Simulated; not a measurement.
# Rb2Sb3: one candidate structure

Aim: relax Rb2Sb3 from this start, Mg3P2 type (Pn-3m, No. 224), and see where it ends.

Program: an electronic-structure code. Level of theory: DFT PBE, scalar-relativistic, plane waves, PAW. These are calculated values, not measurements.

1 further run of the same task is left out (it didn't finish).

## Step 1: The system as given

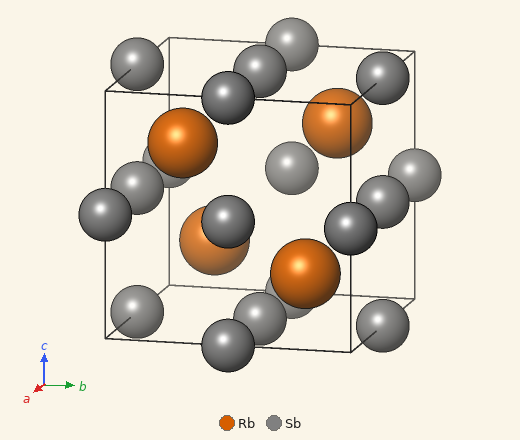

Start, viewed slightly off an axis; rubidium orange, antimony grey. Atoms on the faces are drawn again on the opposite ones.

Coordinates:

```cif
data_structure
_symmetry_space_group_name_H-M 'P 1'
_symmetry_Int_Tables_number 1
_cell_length_a 7.2442
_cell_length_b 7.2442
_cell_length_c 7.2442
_cell_angle_alpha 90.000
_cell_angle_beta 90.000
_cell_angle_gamma 90.000
_cell_volume 380.16
loop_
_atom_site_label
_atom_site_type_symbol
_atom_site_fract_x
_atom_site_fract_y
_atom_site_fract_z
_atom_site_occupancy
Rb1 Rb 0.25000 0.25000 0.25000 1
Rb2 Rb 0.25000 0.75000 0.75000 1
Rb3 Rb 0.75000 0.75000 0.25000 1
Rb4 Rb 0.75000 0.25000 0.75000 1
Sb1 Sb 0.00000 0.50000 0.50000 1
Sb2 Sb 0.00000 0.50000 0.00000 1
Sb3 Sb 0.50000 0.00000 0.50000 1
Sb4 Sb 0.00000 0.00000 0.50000 1
Sb5 Sb 0.50000 0.00000 0.00000 1
Sb6 Sb 0.50000 0.50000 0.00000 1
```

## Step 2: A first look at the start

input.yaml

```yaml
crystal:
  lattice:
    - [7.2441756047, 0.0, 0.0]
    - [0.0, 7.2441756047, 0.0]
    - [0.0, 0.0, 7.2441756047]
  atoms:
    - { symbol: Rb, position: [0.25, 0.25, 0.25] }
    - { symbol: Rb, position: [0.25, 0.75, 0.75] }
    - { symbol: Rb, position: [0.75, 0.75, 0.25] }
    - { symbol: Rb, position: [0.75, 0.25, 0.75] }
    - { symbol: Sb, position: [0.0, 0.5, 0.5] }
    - { symbol: Sb, position: [0.0, 0.5, 0.0] }
    - { symbol: Sb, position: [0.5, 0.0, 0.5] }
    - { symbol: Sb, position: [0.0, 0.0, 0.5] }
    - { symbol: Sb, position: [0.5, 0.0, 0.0] }
    - { symbol: Sb, position: [0.5, 0.5, 0.0] }
basis:
  ecutwfc: 420
kpoints:
  mp_grid: { grid: [4, 4, 4] }
hamiltonian:
  xc: pbe
scf:
  occupations: { method: gaussian, width: 0.1 }
  lower_state_search: "off"
output:
  forces: true
  stress: true
  eigenvalues: true
```

Command:

```console
dft run input.yaml --threads 1 --pin off --max-ram 2560MiB --backend cpu --events-out ev --progress --plain --runs-dir out
```

The program printed (excerpt; [...] marks lines left out):

```text
[...]
SCF converged after 8 iterations
Free energy (F): -51968.750093 eV
[...]
E sigma→0 (E₀):  -51968.693916 eV
Entropy (-TS):   -0.112355 eV (-11.236 meV/atom)
Fermi energy:    5.873010 eV
[...]
--- Forces (eV/Å), atoms counted from 1 ---
  atom   1  Rb    -0.00000000     0.00000000    -0.00000000
  atom   2  Rb    -0.00000000     0.00000000     0.00000000
  atom   3  Rb    -0.00000000     0.00000000     0.00000000
  atom   4  Rb    -0.00000000     0.00000000    -0.00000000
  atom   5  Sb     0.00000000     0.00000000    -0.00000000
  atom   6  Sb     0.00000000     0.00000000    -0.00000000
  atom   7  Sb     0.00000000     0.00000000     0.00000000
  atom   8  Sb    -0.00000000    -0.00000000     0.00000000
[...]
--- Stress (GPa, compression-positive) ---
        6.281797       0.000000       0.000000
       -0.000000       6.281797       0.000000
        0.000000       0.000000       6.281797
  P = ⅓ Tr σ = 6.2818 GPa (62.818 kbar)
--- Band table (eV; the first three rows and the last of 10) ---
[...]
```

It took 14 s on 1 thread of AMD EPYC 7B13 (Zen 3), shared host; peak memory 0.71 GiB.

Read-out: pressure 6.3 GPa, largest force 0.00 eV/Å, gap on this mesh none (metal). Stress or forces are large, so a loose relaxation on a coarse mesh comes first.

(Continued in part 2 of 3.)
